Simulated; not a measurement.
GeH₄O

Input file:

```
crystal:
  periodic: [false, false, false]
  atoms:
    - { symbol: Ge, position_ang: [0.0, 0.0, 0.0] }
    - { symbol: O, position_ang: [1.1168, 0.0, 1.6228] }
    - { symbol: H, position_ang: [0.2072, -0.2814, 1.96] }
    - { symbol: H, position_ang: [1.7092, 0.0, 0.376] }
    - { symbol: H, position_ang: [-0.73, 1.2648, -0.5162] }
    - { symbol: H, position_ang: [-0.73, -1.2648, -0.5162] }
basis:
  gaussian: { orbitals: def2-mTZVP }
hamiltonian:
  xc: pbe0
  dispersion: d4
relax:
  f_tol: 0.15
  max_steps: 25
  restrain:
    - { distance: [1, 3], at: 2.21, k: 30.0 }
    - { distance: [0, 1], at: 1.77, k: 30.0 }
    - { distance: [0, 3], at: 1.55, k: 30.0 }
output:
  orbitals: {}
```

Run with:

```sh
dft run input.yaml --threads 1 --pin off --max-ram 2048MiB --backend cpu --events-out ev --progress --plain --runs-dir out
```

The fields are those of the run's last geometry, not of the input's.

Not at a stationary point (largest force 1.2 eV/Å).

The calculation used RKS PBE0-D4/def2-mTZVP.

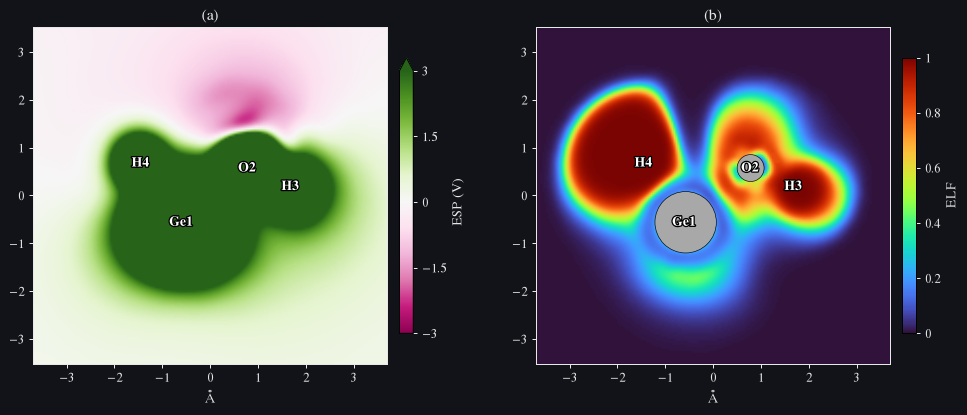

Figure 1. (a) molecular electrostatic potential; (b) ELF on the plane of atoms Ge1, O2 and H3. Grey discs cover the atomic cores in the ELF map.

Q: What does the map show?

A: The section cuts through Ge, O and H sites. Ge–O (1.77 Å): the ELF peaks at about 0.85 in the valence shell of O, 0.6 Å from its nucleus, and is about 0.35 at the midpoint. O–H (0.96 Å): the ELF climbs to about 1 towards the hydrogen, as it does in any bond to H: a covalent bond by its length. Ge–H (1.53 Å): the ELF climbs to about 1 towards the hydrogen. The ELF also peaks beside O2, away from the bonds: lone-pair regions. In this plane, outside the dense part of the molecule, the potential is most negative (−2.2 V) near O2.

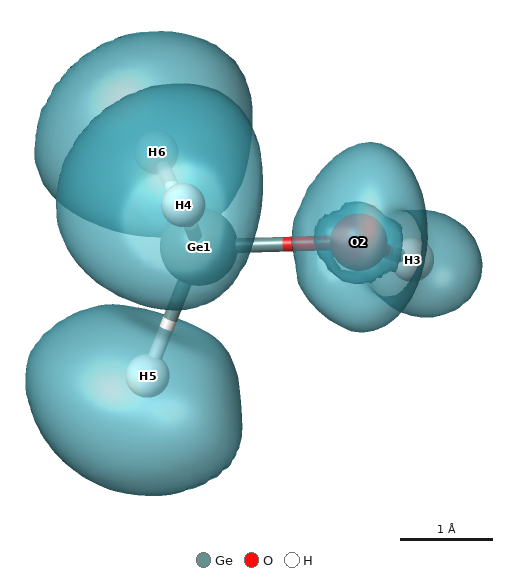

Figure 2. Isosurface of the ELF at 0.75 (cyan), seen from one side. Core shells and regions of very low density are left out.

Q: Identify the bonds, lone pairs and shells in this picture.

A: The ELF exceeds this value in three regions around hydrogen nuclei and one joined region spread over several atoms (H, O), in which their bonds and any lone pairs are merged.

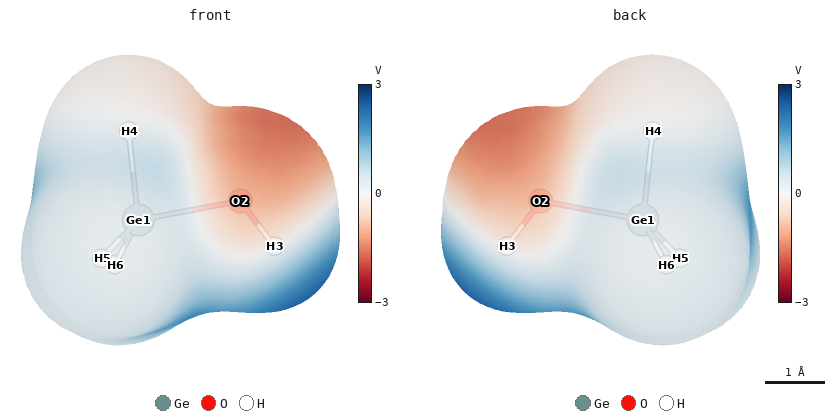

Figure 3. The molecular electrostatic potential painted on the density surface at 0.002 e/bohr³, seen from the front and from behind; red is negative and blue positive.

Q: Describe the electrostatic potential map.

A: The most negative region (about −1.6 V) lies over O2, the most positive (about +2.3 V) over H3. O2 is a likely acceptor of a hydrogen bond.

Cost: the PBE0-D4/def2-mTZVP relaxation behind this (6 atoms in its input) needed 16 s of wall time on one thread of Intel Xeon at 2.6 GHz (Ice Lake), with a peak memory of 0.15 GiB. The host was shared with other jobs. The program was a development build.
